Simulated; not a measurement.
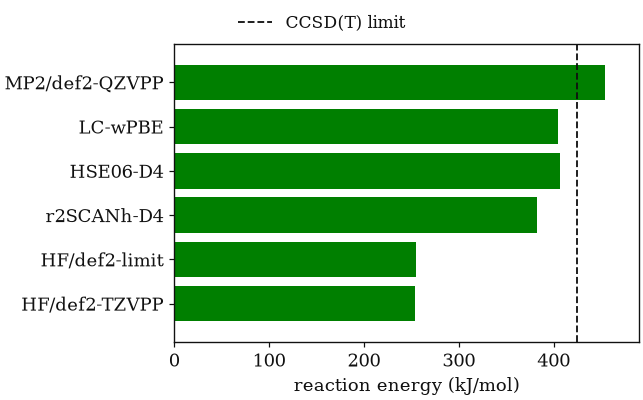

Electronic reaction energy of CH₆O₄Si (CO[Si](O)(O)O) → CH₃ ([CH3]) [doublet] + SiH₃O₄ ([O][Si](O)(O)O) [doublet] (SMILES in brackets) at several levels (functionals in def2-TZVPP unless a basis is named), isolated molecules at PBE0-D4 triple-zeta geometries, minima by their frequencies, no zero-point or thermal terms. The line is frozen-core CCSD(T) at the basis limit (MP2 extrapolated from triple and quadruple zeta, plus CCSD(T) less MP2 in a smaller set). No dispersion term is added to LC-wPBE. The distance of MP2/def2-QZVPP to the limit includes basis error. The limit lies 13.6 kJ/mol from CCSD(T)/def2-TZVPP, so the line itself is uncertain by a part of that.

Question: Which level comes closest to the line (CCSD(T) limit), and which misses most?

Answer: Closest HSE06-D4 (406.7 kJ/mol), against 424.5 kJ/mol; farthest HF/def2-TZVPP (253.6 kJ/mol).

Question: Give the values.

Answer:
```csv
level,kJ/mol,less CCSD(T) limit
MP2/def2-QZVPP,454.0,29.5
LC-wPBE,404.1,−20.4
HSE06-D4,406.7,−17.7
r2SCANh-D4,382.6,−41.9
HF/def2-limit,254.5,−170.0
HF/def2-TZVPP,253.6,−170.9
CCSD(T) limit,424.5,0.0
```

Known limits of this run: one conformer of each flexible molecule.
